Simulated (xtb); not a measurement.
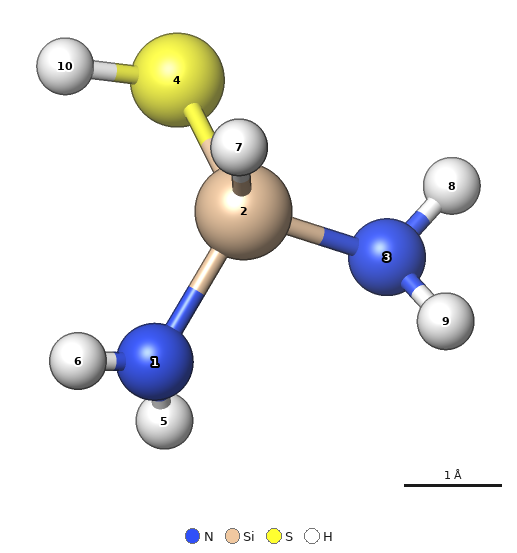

Fig. 1: The structure as given in the input (ball-and-stick view, seen at a tilt; atoms are numbered from 1 in the order of the input).

Geometry relaxation of SiN2H6S (part 1 of 3)

The run: geometry relaxation of SiN2H6S. Method and program: GFN2-xTB (xtb 6.7.1).

### Input (coord)
```
$coord
     -2.542626500684      1.495944994776     -0.304907310208  n
      0.510774074225      0.239012560243      0.603635215989  si
      0.098870470840     -2.973710824234      0.266791534275  n
      3.421953860995      0.822125350518     -2.015846446183  s
     -3.431213519006      0.713390509307     -1.540202380615  h
     -2.792164835441      3.176742999063     -0.117540964952  h
      1.322392547491      1.298279642140      2.817241501115  h
      1.703134567080     -4.220060792469      0.248177731947  h
     -1.235162789578     -3.830588238184      1.493601734382  h
      3.337898842971      3.239085063915     -1.898116508619  h
$end
```

### File .CHRG
```
0
```

### File .UHF
```
0
```

### File xtb.inp
```
$opt
   hessian=old
$end
```

Run on 1 thread of Intel Xeon @ 2.60GHz (Ice Lake), 24 GiB of memory available, shared host.

Launched with:
```bash
xtb coord --opt tight -I xtb.inp --gfn2 > out.txt 2> xtb.err
```

### Output
```
* xtb version 6.7.1
   ID    Z sym.   atoms
    1    7 n      1, 3
    2   14 si     2
    3   16 s      4
    4    1 h      5-10

           -------------------------------------------------
          |                Calculation Setup                |
           -------------------------------------------------

          program call               : xtb coord --opt tight -I xtb.inp --gfn2
          coordinate file            : coord
          omp threads                :                     1

           -------------------------------------------------
          |                 G F N 2 - x T B                 |
           -------------------------------------------------

      * Hamiltonian:
        H0-scaling (s, p, d)           1.850000    2.230000    2.230000
        zeta-weighting                 0.500000
      * Dispersion:
        s8                             2.700000
        a1                             0.520000
        a2                             5.000000
        s9                             5.000000
      * Repulsion:
        kExp                           1.500000    1.000000
        rExp                           1.000000
      * Coulomb:
        alpha                          2.000000
        third order                    shell-resolved
        anisotropic                    true
        a3                             3.000000
        a5                             4.000000
        cn-shift                       1.200000
        cn-exp                         4.000000
        max-rad                        5.000000

          ...................................................
          :                      SETUP                      :
          :.................................................:
          :  # basis functions                  34          :
          :  # atomic orbitals                  32          :
          :  # shells                           16          :
          :  # electrons                        26          :
          :  max. iterations                   250          :
          :  Hamiltonian                  GFN2-xTB          :
          :  restarted?                      false          :
          :  GBSA solvation                  false          :
          :  PC potential                    false          :
          :  electronic temp.          300.0000000     K    :
          :  accuracy                    1.0000000          :
          :  -> integral cutoff          0.2500000E+02      :
          :  -> integral neglect         0.1000000E-07      :
          :  -> SCF convergence          0.1000000E-05 Eh   :
          :  -> wf. convergence          0.1000000E-03 e    :
          :  Broyden damping             0.4000000          :
          :  net charge                          0          :
          :  unpaired electrons                  0          :
          ...................................................

 iter      E             dE          RMSdq      gap      omega  full diag
   1    -14.0332076 -0.140332E+02  0.705E+00    4.61       0.0  T
   2    -14.0754385 -0.422309E-01  0.323E+00    5.33       1.0  T
   3    -14.0766894 -0.125090E-02  0.174E+00    5.29       1.0  T
   4    -14.0757123  0.977129E-03  0.749E-01    4.98       1.0  T
   5    -14.0783650 -0.265275E-02  0.450E-01    5.21       1.0  T
   6    -14.0788849 -0.519864E-03  0.970E-02    5.15       1.0  T
   7    -14.0788802  0.465010E-05  0.412E-02    5.17       1.0  T
   8    -14.0788857 -0.549356E-05  0.152E-02    5.16       2.1  T
   9    -14.0788862 -0.499758E-06  0.885E-03    5.16       3.6  T
  10    -14.0788863 -0.138829E-06  0.189E-03    5.16      16.8  T
  11    -14.0788863  0.293720E-08  0.929E-04    5.16      34.0  T
  12    -14.0788864 -0.544017E-08  0.225E-04    5.16     140.7  T

   *** convergence criteria satisfied after 12 iterations ***

         #    Occupation            Energy/Eh            Energy/eV
      -------------------------------------------------------------
         1        2.0000           -0.7475196             -20.3410
       ...           ...                  ...                  ...
         7        2.0000           -0.4822542             -13.1228
         8        2.0000           -0.4674620             -12.7203
         9        2.0000           -0.4526968             -12.3185
        10        2.0000           -0.4174806             -11.3602
        11        2.0000           -0.3978532             -10.8261
        12        2.0000           -0.3795912             -10.3292
        13        2.0000           -0.3658614              -9.9556 (HOMO)
        14                         -0.1763014              -4.7974 (LUMO)
        15                         -0.1538067              -4.1853
        16                         -0.1307352              -3.5575
        17                         -0.1062752              -2.8919
        18                         -0.0524759              -1.4279
       ...                                ...                  ...
        32                          0.9928118              27.0158
      -------------------------------------------------------------
                  HL-Gap            0.1895600 Eh            5.1582 eV
             Fermi-level           -0.2710814 Eh           -7.3765 eV

 SCC (total)                   0 d,  0 h,  0 min,  0.006 sec
 SCC setup                      ...        0 min,  0.000 sec (  1.169%)
 Dispersion                     ...        0 min,  0.000 sec (  0.516%)
 classical contributions        ...        0 min,  0.000 sec (  0.374%)
 integral evaluation            ...        0 min,  0.001 sec ( 16.446%)
 iterations                     ...        0 min,  0.003 sec ( 50.306%)
 molecular gradient             ...        0 min,  0.002 sec ( 29.929%)
 printout                       ...        0 min,  0.000 sec (  1.125%)

         :::::::::::::::::::::::::::::::::::::::::::::::::::::
         ::                     SUMMARY                     ::
         :::::::::::::::::::::::::::::::::::::::::::::::::::::
         :: total energy             -13.894688674597 Eh    ::
         :: gradient norm              0.269939576038 Eh/a0 ::
         :: HOMO-LUMO gap              5.158191264745 eV    ::
         ::.................................................::
         :: SCC energy               -14.078878413743 Eh    ::
         :: -> isotropic ES            0.047394403549 Eh    ::
         :: -> anisotropic ES          0.003429250096 Eh    ::
         :: -> anisotropic XC          0.003125989412 Eh    ::
         :: -> dispersion             -0.006009160030 Eh    ::
         :: repulsion energy           0.184189739146 Eh    ::
         :: add. restraining           0.000000000000 Eh    ::
         :: total charge               0.000000000000 e     ::
         :::::::::::::::::::::::::::::::::::::::::::::::::::::

      -----------------------------------------------------------
     |                   =====================                   |
     |                        A N C O P T                        |
     |                   =====================                   |
     |               Approximate Normal Coordinate               |
     |                Rational Function Optimizer                |
      -----------------------------------------------------------
      -----------------------------------------------------------
     |                   =====================                   |
     |                        A N C O P T                        |
     |                   =====================                   |
     |               Approximate Normal Coordinate               |
     |                Rational Function Optimizer                |
      -----------------------------------------------------------

          ...................................................
          :                      SETUP                      :
          :.................................................:
          :   optimization level             tight          :
          :   max. optcycles                   200          :
          :   ANC micro-cycles                  20          :
          :   degrees of freedom                24          :
          :.................................................:
          :   RF solver                   davidson          :
          :   write xtbopt.log                true          :
          :   linear?                        false          :
          :   energy convergence         0.1000000E-05 Eh   :
          :   grad. convergence          0.8000000E-03 Eh/α :
          :   maxmium RF displ.          1.0000000          :
          :   Hlow (freq-cutoff)         0.1000000E-01      :
          :   Hmax (freq-cutoff)         5.0000000          :
          :   S6 in model hess.         20.0000000          :
          ...................................................

generating ANC from exact Hessian ...
Using Lindh-Hessian (1995)
 Shifting diagonal of input Hessian by    7.6611492509980868E-003
 Lowest  eigenvalues of input Hessian
    0.000000    0.000000    0.000000    0.000000    0.000000    0.000000
    0.010000    0.011754    0.014953    0.017451    0.018592    0.023897
    0.024722    0.041846    0.043625    0.090111    0.106255    0.134745
 Highest eigenvalues
    0.839823    1.001129    1.121609    1.455307    1.760165    1.881165

........................................................................
.............................. CYCLE    1 ..............................
........................................................................

 iter      E             dE          RMSdq      gap      omega  full diag
   1    -14.0788864 -0.140789E+02  0.658E-05    5.16       0.0  T
   2    -14.0788864 -0.193623E-11  0.548E-05    5.16     576.8  T
   3    -14.0788864 -0.191847E-12  0.366E-05    5.16     864.1  T
     SCC iter.                  ...        0 min,  0.001 sec
     gradient                   ...        0 min,  0.002 sec
 * total energy  :   -13.8946887 Eh     change       -0.1117861E-10 Eh
   gradient norm :     0.2699397 Eh/α   predicted     0.0000000E+00 (-100.00%)
   displ. norm   :     0.2758688 α      lambda       -0.5934342E-01
   maximum displ.:     0.1364315 α      in ANC's #18, #23, #16, ...

........................................................................
.............................. CYCLE    2 ..............................
........................................................................

 iter      E             dE          RMSdq      gap      omega  full diag
   1    -14.0654866 -0.140655E+02  0.676E-01    5.17       0.0  T
   2    -14.0659444 -0.457751E-03  0.366E-01    5.13       1.0  T
   3    -14.0659566 -0.122820E-04  0.215E-01    5.10       1.0  T
   4    -14.0659335  0.231140E-04  0.120E-01    5.12       1.0  T
   5    -14.0659716 -0.380990E-04  0.521E-02    5.10       1.0  T
   6    -14.0659763 -0.467462E-05  0.198E-02    5.11       1.6  T
   7    -14.0659767 -0.409610E-06  0.522E-03    5.11       6.1  T
   8    -14.0659767 -0.239434E-07  0.147E-03    5.11      21.5  T
   9    -14.0659767 -0.246329E-09  0.384E-04    5.11      82.4  T
  10    -14.0659767 -0.545040E-10  0.151E-04    5.11     209.6  T
     SCC iter.                  ...        0 min,  0.003 sec
     gradient                   ...        0 min,  0.002 sec
 * total energy  :   -13.9280771 Eh     change       -0.3338838E-01 Eh
   gradient norm :     0.0652471 Eh/α   predicted    -0.3192982E-01 (  -4.37%)
   displ. norm   :     0.1486342 α      lambda       -0.5128462E-02
   maximum displ.:     0.0663231 α      in ANC's #3, #10, #9, ...

........................................................................
.............................. CYCLE    3 ..............................
........................................................................
```

The xtb run behind this (10 atoms in its input) took 0.08 s of wall time on one thread of Intel Xeon at 2.6 GHz (Ice Lake). The machine was shared with other jobs, which can slow a run.
